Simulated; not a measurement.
# OH on Fe(110): change of the work function, part 5 of 7

How does OH on the top site change the work function of Fe(110) as the layer fills?

Plane-wave DFT, LDA, built-in PAW.

So far, work function, upper face (eV): step 2 (the clean slab) 5.03; step 3 (the covered slab, k-mesh 7×7×1, coverage 0.25 ML) 3.50; step 4 (the covered slab, k-mesh 7×7×1, coverage 0.5 ML) 2.76; step 5 (the covered slab, k-mesh 13×13×1, coverage 1 ML) 2.21; step 7 (the slab at 0.25 ML, atoms frozen) 3.50.

## 8. The substrate of the 0.25 ML cell alone

System of this step: OH/Fe(110), substrate alone, atoms held. The cell holds 16 atoms: 16 Fe. Its edges and angles: a = 4.971 Å, b = 4.971 Å, c = 26.695 Å, α = 90.0°, β = 90.0°, γ = 70.5°. Vacuum lies along c.

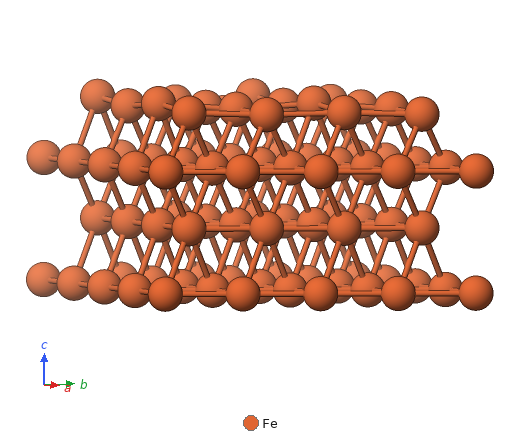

The cell of this step (iron orange). 2×2×1 cells are drawn. Some periodic images of atoms are drawn too.

The second part, atoms unmoved.

File input.yaml:

```yaml
crystal:
  lattice:
    - [4.058792924, -2.87, 0.0]
    - [4.058792924, 2.87, 0.0]
    - [0.0, 0.0, 26.69471244]
  atoms:
    - { symbol: Fe, position: [0.0, 0.0, 0.3371454186], spin: 2.56 }
    - { symbol: Fe, position: [0.25, 0.25, 0.4131678319], spin: 2.17 }
    - { symbol: Fe, position: [0.0021254224, 0.0021254224, 0.4834435539], spin: 2.05 }
    - { symbol: Fe, position: [0.25, 0.25, 0.5587317859], spin: 2.09 }
    - { symbol: Fe, position: [0.0, 0.5, 0.3371454186], spin: 2.57 }
    - { symbol: Fe, position: [0.25, 0.75, 0.4131678319], spin: 2.19 }
    - { symbol: Fe, position: [0.0030703142, 0.4969296858, 0.4835438485], spin: 2.04 }
    - { symbol: Fe, position: [0.25, 0.75, 0.5517463802], spin: 2.47 }
    - { symbol: Fe, position: [0.5, 0.0, 0.3371454186], spin: 2.57 }
    - { symbol: Fe, position: [0.75, 0.25, 0.4131678319], spin: 2.19 }
    - { symbol: Fe, position: [0.4969296858, 0.0030703142, 0.4835438485], spin: 2.04 }
    - { symbol: Fe, position: [0.75, 0.25, 0.5517463802], spin: 2.47 }
    - { symbol: Fe, position: [0.5, 0.5, 0.3371454186], spin: 2.56 }
    - { symbol: Fe, position: [0.75, 0.75, 0.4131678319], spin: 2.23 }
    - { symbol: Fe, position: [0.4978745776, 0.4978745776, 0.4834435539], spin: 2.05 }
    - { symbol: Fe, position: [0.75, 0.75, 0.5496086433], spin: 2.34 }
magnetization:
  spin_polarized: true
kpoints:
  mp_grid: { grid: [7, 7, 1] }
hamiltonian:
  xc: lda
scf:
  occupations: { method: fermi_dirac, width: 0.1 }
  convergence: { dr2_threshold: 1.0e-08 }
efield:
  axis: 3
  dipole_correction: true
  ramp_position: 0.97
  ramp_width: 0.06
output:
  write_potential: true
  write_density: true
  volumetric_format: npy
```

Started as:

```bash
$ dft run input.yaml --threads 4 --pin off --max-ram 12288MiB --backend cpu --events-out ev --progress --plain --runs-dir out
```

Numbers of over 12 decimals in the logs are rounded to 6 here.

What it wrote:

```text
[...]
Crystal: 16 atoms, lattice volume = 621.919 Å³
Basis set: ecut = 420 eV, 12193 PW (Γ)
Bands: 176, of which v1, the nominal top of the filled ones, is band 128 counted from 1 (127 counted from 0)
Symmetry: 4 space group operations
k-points: 16 of 49
[...]
Starting moments: Σ|m| = 36.59 μB on 16 of 16 sites
[...]
SCF iter   1: F=—  HF=-70708.275164 eV  |F-HF|=—  |Δ(HF+E_count)|=         —  Δρ=4.50e-2 (↑2.53e-2 ↓4.50e-2)  dr2=4.00e1  dr2_m=2.45e0  M=35.475 μB ∫|m|=35.662 μB  β_m=1.00  ethr=3.10e-3  p=-0.000 e·Å  D=-3.24e-7 V/Å  ΔV_dip=0.00 eV  dr2_dipole=5.05e-2  V_vac-E_F(+/−)=7.80/7.80 eV  ⟨swp⟩=10.6  Hψ=30270  notcnv=0  defer=225
[...]
SCF iter  18: F=-70709.150091 eV  HF=-70709.150091 eV  |F-HF|=2.76e-10  |Δ(HF+E_count)|=  5.82e-11  Δρ=7.47e-8 (↑5.32e-8 ↓7.47e-8)  dr2=8.13e-11  dr2_m=6.95e-12  M=37.367 μB ∫|m|=38.125 μB  ethr=1.00e-12  p=0.010 e·Å  D=3.04e-3 V/Å  ΔV_dip=-0.08 eV  dr2_dipole=9.61e-15  V_vac-E_F(+/−)=5.01/5.09 eV  ⟨swp⟩=1.2  Hψ=11660  notcnv=0
SCF 1 converged in 18 iterations: F = -70709.150091 eV  dr2 = 8.13e-11
[...]
SCF converged after 18 iterations
[...]
Magnetization: 37.3671 μB (146.6836 up, 109.3164 down)
Absolute magnetization: 38.1254 μB (∫|ρ↑−ρ↓|, with the PAW one-centre terms)
[...]
Per-site moments (μB) at R_I (Å): [(2.559774, 1.025266), (2.156606, 0.970765), (2.026294, 0.957145), (2.597023, 1.013566), (2.560543, 1.025266), (2.181486, 0.974309), (2.075091, 0.942482), (2.326931, 0.957145), (2.560543, 1.025266), (2.181486, 0.974309), (2.075091, 0.942482), (2.326931, 0.957145), (2.559774, 1.025266), (2.210436, 0.979590), (2.026294, 0.957145), (2.251634, 0.942482)]
Free energy (F): -70709.150091 eV
[...]
Internal energy: -70708.488253 eV  (E = F + TS)
E sigma→0 (E₀):  -70708.819172 eV
Entropy (-TS):   -0.661837 eV (-41.365 meV/atom)
Fermi energy:    1.856844 eV
Dipole field:    D = 0.003042 V/Å  (p = 0.010455 e·Å, saw-weighted, corrected)
Work function:   Φ+ = 5.0112 eV   Φ− = 5.0925 eV
[...]
--- Band table (eV; the first three rows and the last of 32) ---
  k-point 0 ↑: bands = [... 124 lower, 0.8160, 0.8469, 0.8470, 0.8885, 0.9017, 0.9557, 0.9802, 1.1131, ... 44 higher]
  k-point 1 ↑: bands = [... 124 lower, 0.8250, 0.8345, 0.8779, 0.8828, 0.9363, 0.9566, 0.9875, 0.9921, ... 44 higher]
  k-point 2 ↑: bands = [... 124 lower, 0.7752, 0.7820, 0.8073, 0.8236, 0.8423, 0.8730, 0.9371, 0.9673, ... 44 higher]
  k-point 15 ↓: bands = [... 124 lower, 2.7820, 2.8182, 2.8744, 2.9419, 2.9551, 2.9745, 3.0665, 3.0966, ... 44 higher]
```

It took 5.9 min on 4 threads of Arm Neoverse V1, shared host; peak memory 4.6 GiB; 23 min of CPU time.

Numbers from this step:

| Property | Result |
| --- | --- |
| energy at zero smearing | -70708.8192 eV |
| total moment | 37.37 μB |
| work function, upper face | 5.011 eV |
| work function, lower face | 5.092 eV |
| dipole along the normal | 0.01046 e·Å |
| step between the vacuum levels | -0.08124 eV |

Site moment by atom:

```
atom  site moment (μB)
 Fe1              2.56
 Fe2              2.16
 Fe3              2.03
 Fe4              2.60
 Fe5              2.56
 Fe6              2.18
 Fe7              2.08
 Fe8              2.33
 Fe9              2.56
Fe10              2.18
Fe11              2.08
Fe12              2.33
Fe13              2.56
Fe14              2.21
Fe15              2.03
Fe16              2.25
```

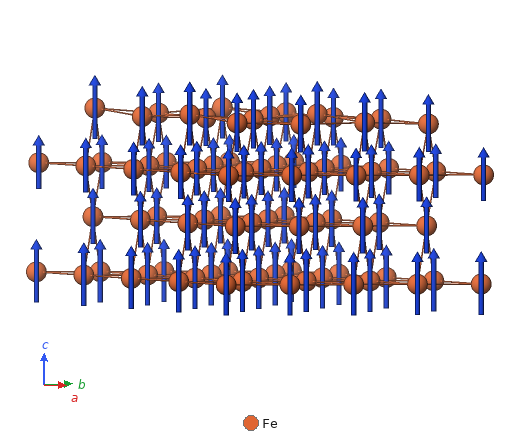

Site moment as arrows, the longest 2.60 μB. Up and down stand for the sign. Arrows give size and sign along the axis of quantisation, drawn up and down the page. 2×2×1 cells are drawn. Some periodic images of atoms are drawn too.

The work function of the upper face is 5.01 eV.

## 9. The adsorbate layer of the 0.25 ML cell alone

System of this step: OH/Fe(110), adsorbate layer alone, atoms held. The cell holds 2 atoms: 1 O and 1 H. Cell: a = 4.971 Å, b = 4.971 Å, c = 26.695 Å, α = 90.0°, β = 90.0°, γ = 70.5°. Vacuum lies along c.

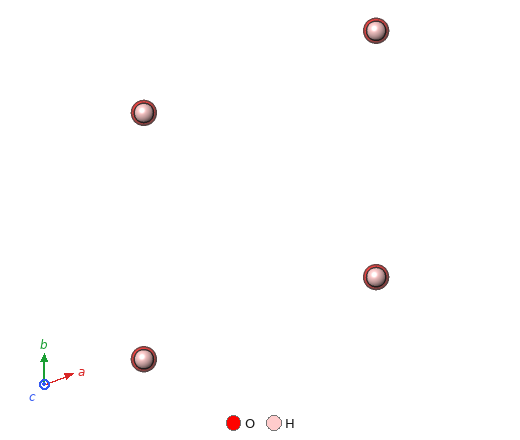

The cell of this step (oxygen red, hydrogen pink). 2×2×1 cells are drawn.

The third part; a free layer of atoms may carry a moment, so spin is on.

input.yaml, the sections that differ from step 8:

```yaml
crystal:
  lattice:
    - [4.058792924, -2.87, 0.0]
    - [4.058792924, 2.87, 0.0]
    - [0.0, 0.0, 26.69471244]
  atoms:
    - { symbol: O, position: [0.25, 0.25, 0.6238532444], spin: 1.0 }
    - { symbol: H, position: [0.25, 0.25, 0.6599802705] }
# magnetization, kpoints, hamiltonian, scf, efield, output: as in step 8
```

What it wrote:

```text
[...]
Crystal: 2 atoms, lattice volume = 621.919 Å³
Basis set: ecut = 420 eV, 12193 PW (Γ)
Bands: 8, of which v1, the nominal top of the filled ones, is band 4 counted from 1 (3 counted from 0)
Symmetry: 4 space group operations
k-points: 16 of 49
[...]
Starting moments: Σ|m| = 1 μB on 1 of 2 sites
[...]
SCF iter   1: F=—  HF=-567.544337 eV  |F-HF|=—  |Δ(HF+E_count)|=         —  Δρ=1.03e-2 (↑8.87e-3 ↓1.03e-2)  dr2=1.66e0  dr2_m=1.42e-1  M=1.000 μB ∫|m|=1.026 μB  β_m=1.00  ethr=3.10e-3  p=0.000 e·Å  D=3.77e-9 V/Å  ΔV_dip=-0.00 eV  dr2_dipole=3.05e-2  V_vac-E_F(+/−)=9.87/9.87 eV  ⟨swp⟩=6.6  Hψ=2273  notcnv=0
[...]
SCF iter   8: F=—  HF=-566.990746 eV  |F-HF|=—  |Δ(HF+E_count)|=   3.85e-4  Δρ=8.75e-6 (↑8.75e-6 ↓7.34e-6)  dr2=6.61e-8  dr2_m=3.27e-7  M=1.000 μB ∫|m|=1.027 μB  β_m=1.20  ethr=3.18e-7  p=0.309 e·Å  D=9.00e-2 V/Å  ΔV_dip=-2.40 eV  dr2_dipole=3.55e-10  V_vac-E_F(+/−)=6.13/8.53 eV  ⟨swp⟩=2.9  Hψ=418  notcnv=0
[...]
spin-set hold released at iteration 8 (site moments contracting): the magnetisation degrees of freedom join the quasi-Newton model from the next iteration; the mixer history was flushed
SCF iter   9: F=—  HF=-566.990951 eV  |F-HF|=—  |Δ(HF+E_count)|=   2.05e-4  Δρ=4.08e-6 (↑4.08e-6 ↓3.87e-6)  dr2=4.56e-8  dr2_m=5.74e-8  M=1.000 μB ∫|m|=1.027 μB  β_m=1.20  ethr=1.43e-10  p=0.309 e·Å  D=9.00e-2 V/Å  ΔV_dip=-2.40 eV  dr2_dipole=1.43e-10  V_vac-E_F(+/−)=6.12/8.53 eV  ⟨swp⟩=11.2  Hψ=2261  notcnv=0  κ⁻¹=1.0e0(r=1)
density mixer auto → broyden: no gap read (density of states about μ 1.60 of a free-electron gas's, 10 screened modes)
SCF iter  10: F=—  HF=-566.991085 eV  |F-HF|=—  |Δ(HF+E_count)|=   1.34e-4  Δρ=5.28e-6 (↑3.35e-6 ↓5.28e-6)  dr2=8.50e-8  dr2_m=4.25e-8  M=1.000 μB ∫|m|=1.027 μB  β_m=1.20  ethr=6.52e-10  p=0.309 e·Å  D=9.00e-2 V/Å  ΔV_dip=-2.40 eV  dr2_dipole=2.65e-11  V_vac-E_F(+/−)=6.12/8.52 eV  ⟨swp⟩=3.0  Hψ=488  notcnv=0  κ⁻¹=1.4e-1(r=2)
[...]
SCF iter  18: F=-566.991156 eV  HF=-566.991156 eV  |F-HF|=2.25e-11  |Δ(HF+E_count)|=   1.51e-8  Δρ=6.07e-9 (↑6.07e-9 ↓5.79e-9)  dr2=2.33e-13  dr2_m=4.32e-14  M=1.000 μB ∫|m|=1.027 μB  ethr=1.00e-12  p=0.309 e·Å  D=9.00e-2 V/Å  ΔV_dip=-2.40 eV  dr2_dipole=1.58e-19  V_vac-E_F(+/−)=6.12/8.52 eV  ⟨swp⟩=1.0  Hψ=752  notcnv=0
SCF 1 converged in 18 iterations: F = -566.991156 eV  dr2 = 2.33e-13
[...]
this state was not tested for a lower state beside it, because the mixer in use, unlike msr1, does not test its closes by its own steps (another_mixer; see scf.mixing.algorithm and scf.lower_state_search)
SCF converged after 18 iterations
Magnetization: 1.0000 μB (4.0000 up, 3.0000 down)
Absolute magnetization: 1.0268 μB (∫|ρ↑−ρ↓|, with the PAW one-centre terms)
[...]
Per-site moments (μB) at R_I (Å): [(0.319153, 0.397815), (-0.00384208, 0.397815)]
Free energy (F): -566.991156 eV
[...]
Internal energy: -566.854371 eV  (E = F + TS)
E sigma→0 (E₀):  -566.922763 eV
Entropy (-TS):   -0.136786 eV (-68.393 meV/atom)
Fermi energy:    -7.482585 eV
Dipole field:    D = 0.090004 V/Å  (p = 0.309337 e·Å, saw-weighted, corrected)
Work function:   Φ+ = 6.1200 eV   Φ− = 8.5226 eV
[...]
--- Band table (eV; the first three rows and the last of 32) ---
[...]
```

The job ended after 11 s (4 threads; peak memory 0.78 GiB).

Numbers from this step:

```yaml
energy_at_zero_smearing: -566.9228 eV
total_moment: 1.0000 μB
site_moments: 0.3192, -0.003842 μB
work_function_upper_face: 6.120 eV
work_function_lower_face: 8.523 eV
dipole_along_the_normal: 0.3093 e·Å
step_between_the_vacuum_levels: -2.403 eV
```

Site moment by atom:

```
atom  site moment (μB)
  O1             0.319
  H2            -0.004
```

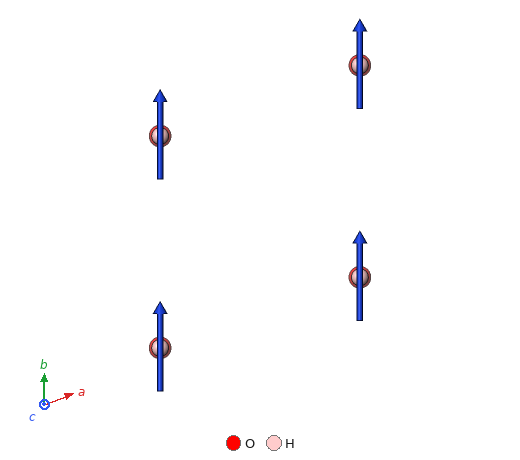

Site moment as arrows, the longest 0.319 μB. Up and down stand for the sign. Arrows give size and sign along the axis of quantisation, drawn up and down the page. 2×2×1 cells are drawn.

The free layer carries a moment of 1.0 μB a cell.

## 10. Where the charge went at 0.25 ML

This step: plane-wave DFT, LDA, built-in PAW; density difference on adsorption.

The densities of the parts are taken from that of the whole and averaged over planes; the first moment of what is left gives the step in the potential.

Numbers from this step:

```
largest charge moved                 : -0.006936 e/Å²
potential step from the moved charge : 0.9195 eV
```

The electron density difference oscillates, so the rows of the table below give means over windows of 2.5 Å about each position, cut where the curve ends. Its maxima inside the range that stand out by 2 % of the span (Å: e/Å³): 13.6: 0.00146, 14.8: 0.00303, 16.2: 0.00427, 16.8: 0.0128. Its minima: 14.5: -5.7e-4, 15.4: -0.0161, 16.3: 0.00347, 17.6: -0.00172.

Planar mean, whole system less its parts. The electron density difference by z; means over each step:

| z (Å) | electron density difference (e/Å³) |
| --- | --- |
| 2.5 | -1.8e-8 |
| 5.0 | -4.3e-6 |
| 7.5 | -5.7e-6 |
| 10.0 | -2.9e-5 |
| 12.5 | 2.3e-4 |
| 15.0 | -0.00257 |
| 17.5 | 0.00238 |
| 20.0 | -5.7e-6 |
| 22.5 | 1.0e-7 |

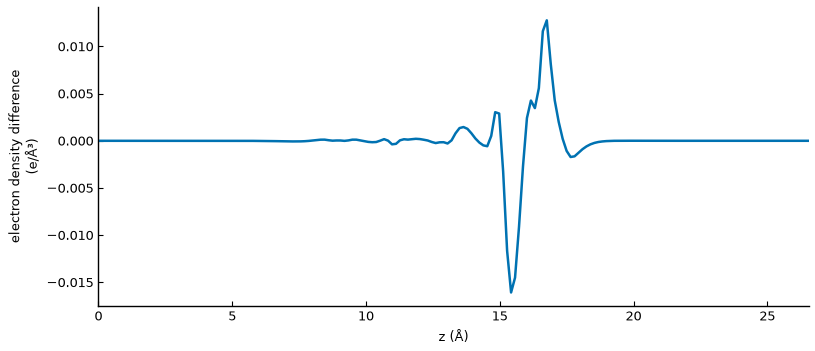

Electron density difference against z.

Planar mean, whole system less its parts. The electrons moved below z by z:

```csv
z (Å),electrons moved below z (e/Å²)
2.5,0
5.0,-9.2e-7
7.5,-7.5e-5
10.0,2.0e-5
12.5,2.2e-5
15.0,0.00150
17.5,0.00103
20.0,-2.6e-6
22.5,-1.3e-7
```

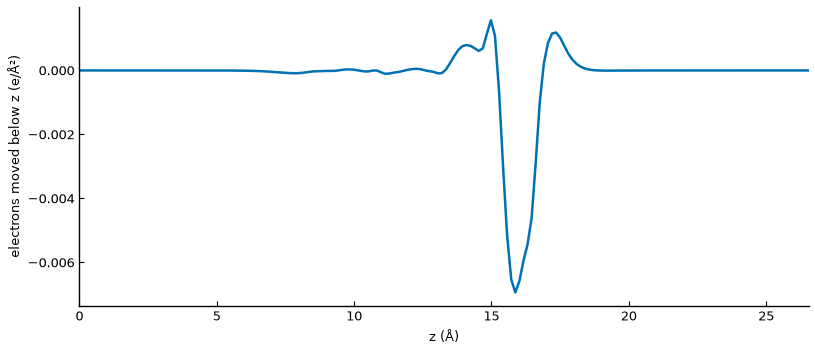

Electrons moved below z, plotted against z.

(Continued in part 6 of 7.)

[Logs are printed without paths, hosts, clocks, repeated set-up lines and the standing remarks that a program may print on its own settings, such as how far it seeks lower states.]

[Hosts, paths, dates, database ids (printed as entryN), source tags and the programs' standing remarks are cut or masked in the printed files.]

[Maps of the electrostatic potential energy from the program leave out the sawtooth potential of an applied field or a dipole correction, so their vacuum need not be flat; planar profiles and work functions include it.]
